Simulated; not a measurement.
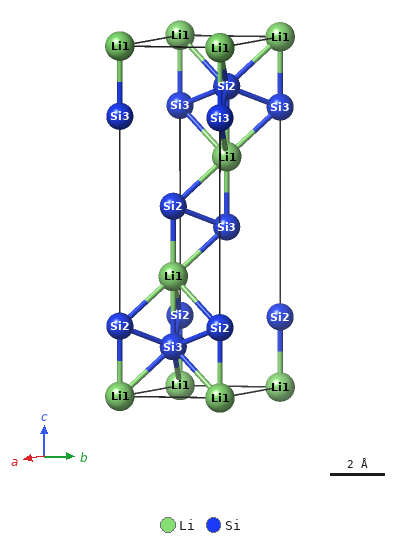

Fig. 1: The structure (ball-and-stick view of the cell 3 times as large as that of the calculation, set on its symmetry axes, seen at an oblique angle; atoms are numbered from 1 in the order of the input).

LiSi₂: single-point calculation

The run: single-point calculation of LiSi₂ (R-3m, 3 atoms in the cell). Method and program: DFT PBE, scalar-relativistic, plane waves, PAW, no spin polarisation.

The structure was made by swapping elements on the sites of another compound; it need not be a known phase. It belongs to a series of runs on one base structure; here: the structure that the rattled marcasite type (Pnnm, No. 58) fell into. Figures and captions count atoms from 1; the log counts them from 0 in places.

Input
```yaml
crystal:
  lattice:
    - [1.8912545458, 1.0919163211, 4.4217465582]
    - [-1.8912545458, 1.0919163211, 4.4217465582]
    - [0.0, -2.1838326423, 4.4217465582]
  atoms:
    - { symbol: Li, position: [0.0, 0.0, 0.0] }
    - { symbol: Si, position: [0.2004718041, 0.2004718041, 0.2004718041] }
    - { symbol: Si, position: [0.7995281959, 0.7995281959, 0.7995281959] }
basis:
  ecutwfc: 420
kpoints:
  mp_grid: { grid: [6, 6, 6] }
hamiltonian:
  xc: pbe
scf:
  occupations: { method: gaussian, width: 0.1 }
  lower_state_search: "off"
output:
  forces: true
  stress: true
  eigenvalues: true
```

Machine: 1 thread of Arm Neoverse V1, 24 GiB of memory available, shared host.

Run as:
```bash
dft run input.yaml --threads 1 --pin off --max-ram 2560MiB --backend cpu --events-out ev --progress --plain --runs-dir out
```

Output
```
Engine: dft, aarch64-unknown-linux-gnu
Pseudopotentials: kind: paw
Pseudopotential: Li, paw, valence charge 3, recommended cutoff 420 eV (normal), Li.paw
Pseudopotential: Si, paw, valence charge 4, recommended cutoff 420 eV (normal), Si.paw
Functional definition: PBE
  parameter kappa = 0.804
  parameter beta = 0.06672455060314922
  exchange = pbe_x(kappa = kappa, mu = beta*pi^2/3)
  correlation = pbe_c(beta = beta)
Crystal: 3 atoms, lattice volume = 54.788 Å³
Basis set: ecut = 420 eV, 1095 PW (Γ), exchange–correlation on 72×72×72 points (8 copies of the dense FFT grid, shifted against one another)
Bands: 10, of which v1, the nominal top of the filled ones, is band 6 counted from 1 (5 counted from 0)
Symmetry: 12 space group operations
Space group: R-3m (ITA 166), of the structure as read, at distance tolerance 3.8e-5 Å
k-points: 32 of 216
Non-local potential: Li, projectors of the file, l = 0: 3, l = 1: 2, l = 2: 1
Non-local potential: Si, projectors of the file, l = 0: 2, l = 1: 2, l = 2: 2
PAW form: soft (Blöchl's): semilocal exchange-correlation on the pseudo side does not see the compensation charge
PAW one-centre angular grid: Li, 110 points (default); XC on 64 Gauss nodes
PAW one-centre angular grid: Si, 110 points (default); XC on 64 Gauss nodes
Initial density: superposition of atomic densities (neutral atoms: chi_scale 0, normalization atom), corrected by the library's trained network
Initial wavefunctions: pseudopotential atomic-orbital guess
Functional: x = pbe(κ = 0.804, μ = 0.2195149727645171), c = pbe(β = 0.06672455060314922)
SCF iter   1: F=—  HF=-1476.385256 eV  |F-HF|=—  |Δ(HF+E_count)|=         —  Δρ=2.32e-3  dr2=7.64e-3  ethr=1.77e-3  ⟨swp⟩=5.5  Hψ=2359  notcnv=0
preconditioner: auto → none  [metal: Δε(μ)=0.148 eV  Ē_g=8.498 eV  σ=0.100 eV  W_gap=0.49  n_scr=8 (ndim 8)  ℏωp=15.0 eV  f_vac=0.000  D(μ)=0.70/eV (n_scr^D=2)  sad-step TF]
SCF iter   2: F=—  HF=-1476.383875 eV  |F-HF|=—  |Δ(HF+E_count)|=   1.38e-3  Δρ=1.58e-3  dr2=3.89e-3  ethr=6.94e-5  ⟨swp⟩=1.0  Hψ=580  notcnv=0
SCF iter   3: F=—  HF=-1476.382625 eV  |F-HF|=—  |Δ(HF+E_count)|=   1.25e-3  Δρ=2.54e-4  dr2=4.05e-5  ethr=3.53e-5  ⟨swp⟩=2.1  Hψ=411  notcnv=0
SCF iter   4: F=—  HF=-1476.382649 eV  |F-HF|=—  |Δ(HF+E_count)|=   2.38e-5  Δρ=6.87e-5  dr2=8.60e-6  ethr=3.68e-7  ⟨swp⟩=2.6  Hψ=451  notcnv=0
SCF iter   5: F=—  HF=-1476.382646 eV  |F-HF|=—  |Δ(HF+E_count)|=   2.45e-6  Δρ=1.14e-5  dr2=1.22e-7  ethr=7.82e-8  ⟨swp⟩=2.1  Hψ=411  notcnv=0
SCF iter   6: F=-1476.382646 eV  HF=-1476.382646 eV  |F-HF|=3.64e-10  |Δ(HF+E_count)|=   3.53e-8  Δρ=2.31e-6  dr2=3.25e-9  ethr=9.09e-10  ⟨swp⟩=6.5  Hψ=1674  notcnv=0
SCF 1 converged in 6 iterations: F = -1476.382646 eV  dr2 = 3.25e-9
  greatest PAW one-centre occupation: 1.000 electrons in one spin orbital (limit 2), on the Li atom at site 0 (counted from 0), in its partial waves of l = 0
SCF converged after 6 iterations
Free energy (F): -1476.382646 eV
Harris-Foulkes:  -1476.382646 eV  (|F-HF|=3.64e-10)
Internal energy: -1476.379219 eV  (E = F + TS)
E sigma→0 (E₀):  -1476.380932 eV
Entropy (-TS):   -0.003427 eV (-1.142 meV/atom)
Fermi energy:    4.999516 eV
--- Per-component energies (eV) ---
  E_band       = -77.871421
  E_kinetic    = 101.333517
  E_local      = -177.813885  (includes V_loc(G=0)·N_el)
  E_nonlocal   = 18.802835
  E_hartree    = 51.971784
  E_xc         = -120.692974
  E_vxc        = -106.738385  (∫ρ·V_xc dr)
  E_paw        = -1046.291024  (= ΣΔE_a)
  E_vpaw       = -17.399277  (= ΣTr[D̂ρ^β])
  E_aug_tail   = 0.000031  (compensation charges beyond the density's cutoff)
  E_ewald      = -303.689503
  E_smearing   = -0.003427  (= −TS)
  E_closure    = 0.000000  (closes the sum)
  Σ components = -1476.382646   (vs F -1476.382646, Δ=0.00e0)
--- Forces (eV/Å), atoms counted from 1 ---
  atom   1  Li     0.00000000     0.00000000     0.00000000
  atom   2  Si     0.00000000     0.00000000    -0.01646904
  atom   3  Si     0.00000000    -0.00000000     0.01646904
  max |Σ_I F_I| component: 4.63e-18 eV/Å
--- Stress (GPa, compression-positive) ---
        0.062722      -0.000000       0.000000
       -0.000000       0.062722      -0.000000
        0.000000      -0.000000       0.444081
  P = ⅓ Tr σ = 0.1898 GPa (1.898 kbar)
--- Band table (eV; the first three rows and the last of 32) ---
  k-point 0: bands = ["-40.9492", "-6.1498", "1.6080", "4.3858", "4.6095", "4.6095", "7.1760", "8.5981", "8.5981", "11.0146"]
  k-point 1: bands = ["-40.9490", "-5.8038", "1.6344", "2.5954", "4.0884", "4.6875", "7.5977", "9.3121", "9.4484", "10.0411"]
  k-point 2: bands = ["-40.9485", "-4.7952", "-0.4773", "2.4503", "3.3940", "5.3823", "6.7227", "7.7676", "8.7935", "10.4609"]
  k-point 31: bands = ["-40.9492", "-5.8992", "-0.4560", "4.4953", "4.4953", "7.4736", "8.1728", "8.1728", "8.7207", "13.0678"]
```

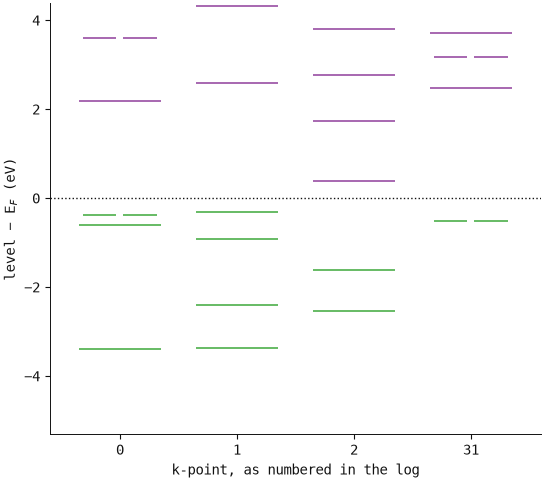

Fig. 2: Kohn–Sham levels near the Fermi level (dotted) at the few k-points that the log prints; levels within 0.02 eV of each other stand side by side. The system is metallic on the full mesh.

Key numbers

| quantity | value |
| --- | --- |
| outcome | converged |
| space group (tolerance 0.01 Å) | R-3m (166) |
| electrons treated | 11 |
| free energy | −1476.3826 eV |
| Fermi energy | 5.000 eV |
| gap on the k-point mesh | none (metallic) |
| pressure | 0.19 GPa |
| largest force (length of the vector) | 0.016 eV/Å |
| wall time | 1.4 s |
| peak memory | 0.31 GiB |
